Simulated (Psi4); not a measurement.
# C2N2 (bisisocyanide), step by step, part 2 of 2

Psi4 1.11. The steps go on from the part before.

**3. The harmonic vibrations at TPSS-D3(BJ)/6-31G(d,p) (density fitting, Cartesian functions) (run 2)**

c2n2.inp reads:

```
memory 1.6 GB

molecule {
  0 1
  C      0.000000     0.000000    -1.839844
  N      0.000000     0.000000    -0.640148
  N      0.000000     0.000000     0.640148
  C      0.000000     0.000000     1.839844
  symmetry c1
}

set basis 6-31G**
set reference rks
set t 600.0
set rotational_symmetry_number 2

E, wfn = frequencies("tpss-d3bj", return_wfn=True)
print_variables()
```

On the command line:

```
$ psi4 -n 1 c2n2.inp c2n2.out
```

c2n2.out (excerpt; [...] marks lines left out):

```text
[...]
  Running in c1 symmetry.
[...]
  Nuclear repulsion =   80.405647385678037
[...]
  Multiplicity = 1
[...]
  Nalpha       = 13
  Nbeta        = 13
[...]
    Number of basis functions: 60
[...]
   @DF-RKS iter   1:  -185.48755035204758   -3.56834e-01   7.35364e-03 DIIS/ADIIS
[...]
   @DF-RKS iter  11:  -185.58097038751424   -5.68434e-14   8.32115e-10 DIIS
[...]
    Orbital Energies [Eh]
    ---------------------
    Doubly Occupied:
       1A    -14.254262     2A    -14.254047     3A    -10.094947
       4A    -10.094563     5A     -1.035946     6A     -0.879485
       7A     -0.746294     8A     -0.464947     9A     -0.464947
      10A     -0.326349    11A     -0.320347    12A     -0.320347
      13A     -0.309632
[...]
  @DF-RKS Final Energy:  -185.58097038751424
   => Energetics <=
    Nuclear Repulsion Energy =             80.4152179031630965
    One-Electron Energy =                -408.0641388366035471
    Two-Electron Energy =                 166.5445387990864958
    DFT Exchange-Correlation Energy =     -24.4732988957681279
    Empirical Dispersion Energy =          -0.0032893573921845
    VV10 Nonlocal Energy =                  0.0000000000000000
    Total Energy =                       -185.5809703875142418
[...]
  -Total Gradient:
     Atom            X                  Y                   Z
    ------   -----------------  -----------------  -----------------
       1       -0.000000000000     0.000000000000     0.000039038588
       2       -0.000000000000    -0.000000000000    -0.000592637224
       3        0.000000000000     0.000000000000     0.002532875478
       4        0.000000000000    -0.000000000000    -0.001979428013
[...]
  ==> Harmonic Vibrational Analysis <==
[...]
  Freq [cm^-1]                 197.3429            197.3434            363.8796
[...]
  IR activ [km/mol]             3.7746              3.7746              0.0000
[...]
  Freq [cm^-1]                 363.8800            946.8778           2005.0482
[...]
  IR activ [km/mol]             0.0000              0.0000             214.7356
[...]
  Freq [cm^-1]                2203.2766
[...]
  IR activ [km/mol]             0.0000
[...]
  Total E_0, Enthalpy at 0 [K]                                                         -185.56667121 [Eh]
[...]
  Total H, Enthalpy at  600.00 [K]                                                     -185.55404576 [Eh]
[...]
  Total G, Gibbs energy at  600.00 [K]                                                 -185.62073746 [Eh]
[...]
```

On the terminal:

```text
Warning: used thermodynamics relations inappropriate for low-frequency modes: ['197.3429' '197.3434' '363.8796' '363.8800']
```

It took 2.1 min on 1 thread of Intel Xeon at 2.80GHz (Skylake/Cascade Lake), shared host; peak memory 0.57 GiB.

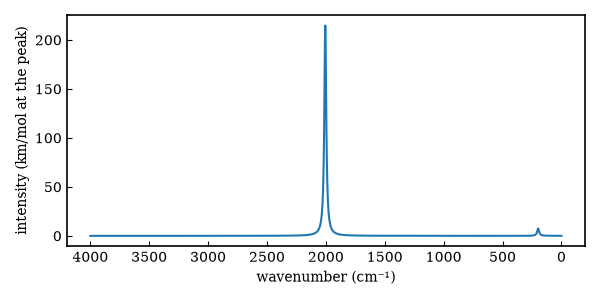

Harmonic infrared spectrum, unscaled, lines broadened by 10 cm⁻¹.

**4. What came out**

The summary covers parts 1 to 2.

| quantity | value |
| --- | --- |
| run 1, TPSS-D3(BJ)/6-31G**: total energy at the end | -185.58097 Eh |
| run 1, TPSS-D3(BJ)/6-31G**: dipole moment | 0.00 D |
| run 1, TPSS-D3(BJ)/6-31G**: HOMO energy | -8.43 eV |
| run 1, TPSS-D3(BJ)/6-31G**: LUMO energy | -2.66 eV |
| run 1, TPSS-D3(BJ)/6-31G**: HOMO–LUMO gap | 5.77 eV |
| run 1, TPSS-D3(BJ)/6-31G**: dispersion energy | -8.64 kJ/mol |
| run 2, TPSS-D3(BJ)/6-31G**: lowest harmonic wavenumber | 197 cm⁻¹ |
| run 2, TPSS-D3(BJ)/6-31G**: highest harmonic wavenumber | 2203 cm⁻¹ |
| run 2, TPSS-D3(BJ)/6-31G**: zero-point energy | 37.5 kJ/mol |
| run 2, TPSS-D3(BJ)/6-31G**: ideal-gas entropy at 600 K (symmetry number 2 as used) | 69.7 cal/(mol K) |

What this shows: The optimisation (run 1, TPSS-D3(BJ)/6-31G**) took 4 steps and changed the energy by -0.106 eV. All 7 modes (run 2, TPSS-D3(BJ)/6-31G**) are real, so the shape is a minimum at this level.
